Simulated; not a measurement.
# Cu: geometry relaxation (part 1 of 2)

The run: geometry relaxation of Cu (2 atoms in the cell). Method and program: DFT, PBE, PAW with the program's default frozen-core files, scalar-relativistic, no spin polarisation.

Its volume is 0.92 times that of the source entry. It belongs to a series of runs on one base structure; here: shape and atoms relaxed at 0.92 of the volume. Figures and captions count atoms from 1; the log counts them from 0 in places.

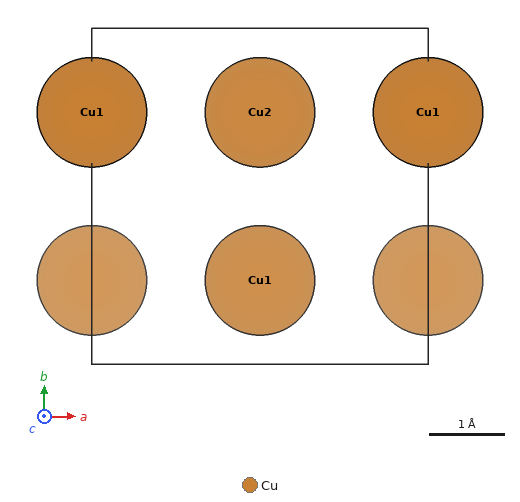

**Figure 1.** The structure as given in the input (spheres-only view of the cell 2 times as large as that of the calculation, set on its symmetry axes, along the c axis; atoms are numbered from 1 in the order of the input).

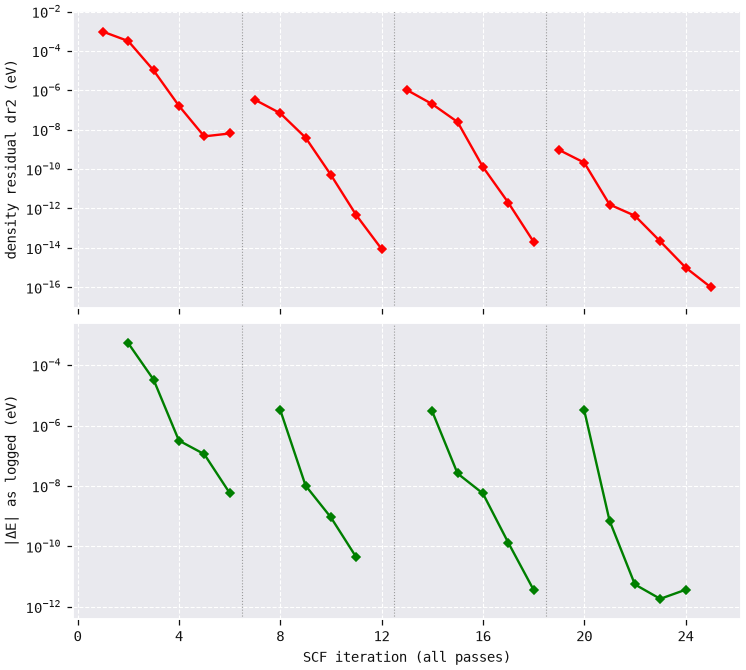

**Figure 2.** Convergence of the self-consistent field: density residual dr2 and size of the energy change against the SCF iteration. The dotted lines part the SCF passes of the relaxation: geometry steps, rejected trials and re-solves on a re-selected basis. The passes take 6, 6, 6 and 7 iterations.

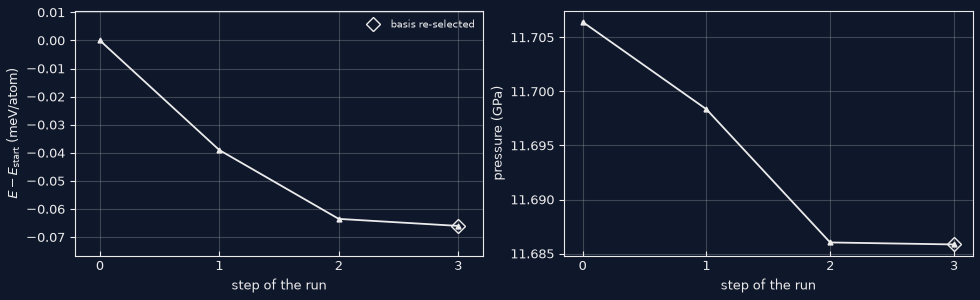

**Figure 3.** Progress of the relaxation, step by step (the first geometry is step 0 here and step 1 in the log). The atoms keep their places relative to the cell (all moves are under 0.005 Å). Among the contacts that change: Cu1–Cu1 2.380 → 2.385 Å. The space group stays I4_1/amd (No. 141). The energy falls by 0.1 meV per atom in 2 geometry steps. All forces vanish by symmetry, so only the cell relaxes. The pressure goes from 11.71 to 11.69 GPa. A last SCF at the same geometry on a re-selected plane-wave basis shifts the energy by next to nothing (0.0 meV per atom). (Atoms are counted from 1 in the order of the input.)

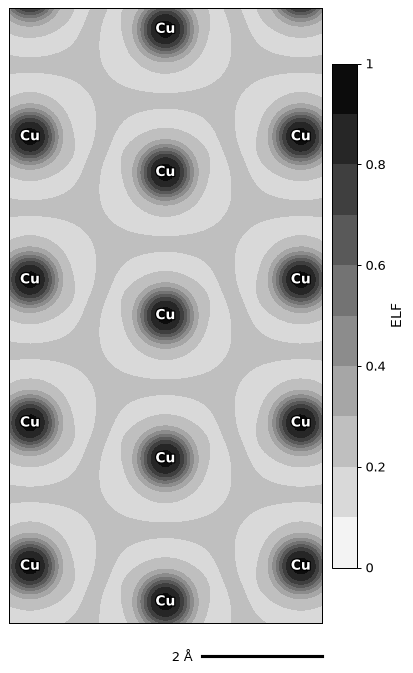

**Figure 4.** Electron localisation function on the (100) plane of the conventional cell. Atoms in the plane: Cu. Cu–Cu (2.33 Å): the ELF is about 0.20 at the midpoint; no shared electron pair. Cu–Cu (2.38 Å): the ELF is about 0.20 at the midpoint (no localised pair between them). The strong features right at Cu lie inside the PAW spheres (semicore, d or f shells) and say nothing about bonding. Core electrons are frozen (PAW), so the fields are smoothed inside the atomic spheres.

The input and output of the run follow.

Input
```yaml
crystal:
  lattice:
    - [-2.2579963314, 2.2579963314, 1.1898433994]
    - [2.2579963314, -2.2579963314, 1.1898433994]
    - [2.2579963314, 2.2579963314, -1.1898433994]
  atoms:
    - { symbol: Cu, position: [-0.375, -0.125, -0.25] }
    - { symbol: Cu, position: [0.375, 0.125, 0.25] }
kpoints:
  mp_grid: { grid: [17, 17, 17] }
scf:
  occupations: { method: fermi_dirac, width: 0.05 }
hamiltonian:
  xc: pbe
  pseudopotentials: { kind: paw }
output:
  forces: true
  stress: true
  write_density: true
  write_potential: true
  elf: true
  volumetric_format: npy
relax:
  f_tol: 0.005
  max_steps: 30
  cell: { stress_tol: 0.04, fix: [volume] }
```

Command:
```bash
dft run input.yaml --threads 1 --pin off --max-ram 2048MiB --backend cpu --events-out ev --progress --plain --runs-dir out
```

Log
```
Engine: dft, x86_64-unknown-linux-gnu
Pseudopotentials: kind: paw
Pseudopotential: Cu, paw, valence charge 19, recommended cutoff 420 eV (normal), Cu.paw
Functional definition: PBE
  parameter kappa = 0.804
  parameter beta = 0.06672455060314922
  exchange = pbe_x(kappa = kappa, mu = beta*pi^2/3)
  correlation = pbe_c(beta = beta)
Crystal: 2 atoms, lattice volume = 24.266 Å³
Basis set: ecut = 420 eV, 467 PW (Γ), exchange–correlation on 48×48×48 points (8 copies of the dense FFT grid, shifted against one another)
Bands: 23, of which v1, the nominal top of the filled ones, is band 19 counted from 1 (18 counted from 0)
Symmetry: 16 space group operations
Space group: I41/amd (ITA 141), of the structure as read, at distance tolerance 2.9e-5 Å
k-points: 405 of 4913
Non-local potential: Cu, projectors of the file, l = 0: 3, l = 1: 2, l = 2: 3, l = 3: 1
PAW form: soft (Blöchl's): semilocal exchange-correlation on the pseudo side does not see the compensation charge
PAW one-centre angular grid: Cu, 590 points (default); XC on 64 Gauss nodes
Initial density: superposition of atomic densities (neutral atoms: chi_scale 0, normalization atom), corrected by the library's trained network
Initial wavefunctions: pseudopotential atomic-orbital guess
Functional: x = pbe(κ = 0.804, μ = 0.2195149727645171), c = pbe(β = 0.06672455060314922)
SCF iter   1: F=—  HF=-13249.623798 eV  |F-HF|=—  |Δ(HF+E_count)|=         —  Δρ=2.66e-3  dr2=9.50e-4  ethr=1.77e-3  ⟨swp⟩=5.8  Hψ=35943  notcnv=0
preconditioner: auto → none  [metal: Δε(μ)=0.013 eV  Ē_g=10.304 eV  σ=0.050 eV  W_gap=0.07  n_scr=8 (ndim 8)  ℏωp=35.4 eV  f_vac=0.000  D(μ)=0.67/eV (n_scr^D=4)  sad-step TF]
SCF iter   2: F=—  HF=-13249.624334 eV  |F-HF|=—  |Δ(HF+E_count)|=   5.36e-4  Δρ=1.43e-3  dr2=3.17e-4  ethr=2.50e-6  ⟨swp⟩=2.1  Hψ=18776  notcnv=0
SCF iter   3: F=—  HF=-13249.624367 eV  |F-HF|=—  |Δ(HF+E_count)|=   3.33e-5  Δρ=2.60e-4  dr2=1.03e-5  ethr=8.34e-7  ⟨swp⟩=2.3  Hψ=13836  notcnv=0
SCF iter   4: F=—  HF=-13249.624367 eV  |F-HF|=—  |Δ(HF+E_count)|=   3.19e-7  Δρ=3.68e-5  dr2=1.64e-7  ethr=2.70e-8  ⟨swp⟩=2.3  Hψ=13516  notcnv=0
iter 5 did not close the SCF: its close was put off for the readings that it lacked (scf_convergence_deferred on its scf_iter line)
SCF iter   5: F=-13249.624368 eV  HF=-13249.624368 eV  |F-HF|=3.71e-9  |Δ(HF+E_count)|=   1.13e-7  Δρ=6.39e-6  dr2=4.58e-9  ethr=4.31e-10  ⟨swp⟩=2.0  Hψ=15199  notcnv=0
SCF iter   6: F=-13249.624368 eV  HF=-13249.624368 eV  |F-HF|=7.78e-9  |Δ(HF+E_count)|=   5.92e-9  Δρ=7.06e-6  dr2=6.42e-9  ethr=1.21e-11  ⟨swp⟩=5.4  Hψ=54986  notcnv=0
SCF 1 converged in 6 iterations: F = -13249.624368 eV  dr2 = 6.42e-9
  greatest PAW one-centre occupation: 1.000 electrons in one spin orbital (limit 2), on the Cu atom at site 1 (counted from 0), in its partial waves of l = 0
relax step   1: F+E_penalty+E_count = -13249.62436755 eV  Δ(F+E_penalty+E_count) = +0.000e0 eV  max|allowed force component| = 0.000e0 eV/Å  Δτ_max = 0.0000 Å  P = +11.706 GPa  Ω = 24.266 Å³  fix = [volume]  reactions: volume +11.706 GPa  (6 SCF iters, dr2 threshold 1.00e-7 eV, accepted)
Initial density: handed on by an earlier stage of this run
Initial wavefunctions: those handed on with the density
iter 1 solved again at ethr=2.26e-9 eV; its pass at ethr=3.10e-3 eV (dr2=8.57e-7 eV) is discarded
SCF iter   1: F=—  HF=-13249.624442 eV  |F-HF|=—  |Δ(HF+E_count)|=         —  Δρ=6.85e-5  dr2=3.31e-7  ethr=2.26e-9  ⟨swp⟩=3.2  Hψ=51531  notcnv=0
preconditioner: auto → none  [metal: Δε(μ)=0.014 eV  Ē_g=10.294 eV  σ=0.050 eV  W_gap=0.07  n_scr=8 (ndim 8)  ℏωp=35.4 eV  f_vac=0.000  D(μ)=0.68/eV (n_scr^D=4)]
iter 2 did not close the SCF: its close was put off for the readings that it lacked (scf_convergence_deferred on its scf_iter line)
SCF iter   2: F=-13249.624446 eV  HF=-13249.624446 eV  |F-HF|=1.72e-8  |Δ(HF+E_count)|=   3.31e-6  Δρ=3.07e-5  dr2=6.87e-8  ethr=8.72e-10  ⟨swp⟩=1.0  Hψ=9315  notcnv=0
iter 3 did not close the SCF: its close was put off for the readings that it lacked (scf_convergence_deferred on its scf_iter line)
SCF iter   3: F=-13249.624446 eV  HF=-13249.624446 eV  |F-HF|=5.02e-9  |Δ(HF+E_count)|=   1.03e-8  Δρ=5.71e-6  dr2=3.95e-9  ethr=1.81e-10  ⟨swp⟩=2.7  Hψ=16048  notcnv=0
iter 4 did not close the SCF: its close was put off for the readings that it lacked (scf_convergence_deferred on its scf_iter line)
SCF iter   4: F=-13249.624446 eV  HF=-13249.624446 eV  |F-HF|=7.28e-12  |Δ(HF+E_count)|=  9.08e-10  Δρ=7.99e-7  dr2=5.07e-11  ethr=1.04e-11  ⟨swp⟩=2.0  Hψ=13506  notcnv=0
iter 5 did not close the SCF: its close was put off for the readings that it lacked (scf_convergence_deferred on its scf_iter line)
SCF iter   5: F=-13249.624446 eV  HF=-13249.624446 eV  |F-HF|=1.82e-12  |Δ(HF+E_count)|=  4.37e-11  Δρ=8.97e-8  dr2=4.62e-13  ethr=1.00e-12  ⟨swp⟩=1.0  Hψ=9318  notcnv=0
SCF iter   6: F=-13249.624446 eV  HF=-13249.624446 eV  |F-HF|=1.82e-12  |Δ(HF+E_count)|=    0.00e0  Δρ=1.10e-8  dr2=8.84e-15  ethr=1.00e-12  ⟨swp⟩=4.2  Hψ=40998  notcnv=0
SCF 2 converged in 6 iterations: F = -13249.624446 eV  dr2 = 8.84e-15
relax step   2: F+E_penalty+E_count = -13249.62444555 eV  Δ(F+E_penalty+E_count) = -7.801e-5 eV  max|allowed force component| = 6.939e-18 eV/Å  Δτ_max = 0.0000 Å  P = +11.698 GPa  Ω = 24.266 Å³  energy of the carried Pulay correction = -1.568e-6 eV  fix = [volume]  reactions: volume +11.698 GPa  (6 SCF iters, dr2 threshold 2.00e-7 eV, accepted)
iter 1 solved again at ethr=6.63e-9 eV; its pass at ethr=3.10e-3 eV (dr2=2.52e-6 eV) is discarded
SCF iter   1: F=—  HF=-13249.624492 eV  |F-HF|=—  |Δ(HF+E_count)|=         —  Δρ=1.19e-4  dr2=1.04e-6  ethr=6.63e-9  ⟨swp⟩=3.2  Hψ=51661  notcnv=0
preconditioner: auto → none  [metal: Δε(μ)=0.012 eV  Ē_g=10.294 eV  σ=0.050 eV  W_gap=0.06  n_scr=8 (ndim 8)  ℏωp=35.4 eV  f_vac=0.000  D(μ)=0.67/eV (n_scr^D=4)]
iter 2 did not close the SCF: its close was put off for the readings that it lacked (scf_convergence_deferred on its scf_iter line)
SCF iter   2: F=-13249.624495 eV  HF=-13249.624495 eV  |F-HF|=5.10e-8  |Δ(HF+E_count)|=   2.95e-6  Δρ=5.19e-5  dr2=1.99e-7  ethr=2.75e-9  ⟨swp⟩=1.0  Hψ=9363  notcnv=0
iter 3 did not close the SCF: its close was put off for the readings that it lacked (scf_convergence_deferred on its scf_iter line)
SCF iter   3: F=-13249.624495 eV  HF=-13249.624495 eV  |F-HF|=3.05e-8  |Δ(HF+E_count)|=   2.59e-8  Δρ=1.43e-5  dr2=2.47e-8  ethr=5.24e-10  ⟨swp⟩=2.5  Hψ=14908  notcnv=0
iter 4 did not close the SCF: its close was put off for the readings that it lacked (scf_convergence_deferred on its scf_iter line)
SCF iter   4: F=-13249.624495 eV  HF=-13249.624495 eV  |F-HF|=5.09e-11  |Δ(HF+E_count)|=   5.64e-9  Δρ=1.36e-6  dr2=1.29e-10  ethr=6.49e-11  ⟨swp⟩=2.0  Hψ=13466  notcnv=0
iter 5 did not close the SCF: its close was put off for the readings that it lacked (scf_convergence_deferred on its scf_iter line)
SCF iter   5: F=-13249.624495 eV  HF=-13249.624495 eV  |F-HF|=3.64e-12  |Δ(HF+E_count)|=  1.33e-10  Δρ=1.55e-7  dr2=2.01e-12  ethr=1.00e-12  ⟨swp⟩=2.2  Hψ=14467  notcnv=0
SCF iter   6: F=-13249.624495 eV  HF=-13249.624495 eV  |F-HF|=5.46e-12  |Δ(HF+E_count)|=  3.64e-12  Δρ=1.84e-8  dr2=2.06e-14  ethr=1.00e-12  ⟨swp⟩=4.4  Hψ=41437  notcnv=0
SCF 3 converged in 6 iterations: F = -13249.624495 eV  dr2 = 2.06e-14
```

Cost: the run behind this (2 atoms in its input) needed 22 s on one thread of Intel Xeon 6975P-C (Granite Rapids), with a peak memory of 0.51 GiB. The host was shared, and the program was a development build.
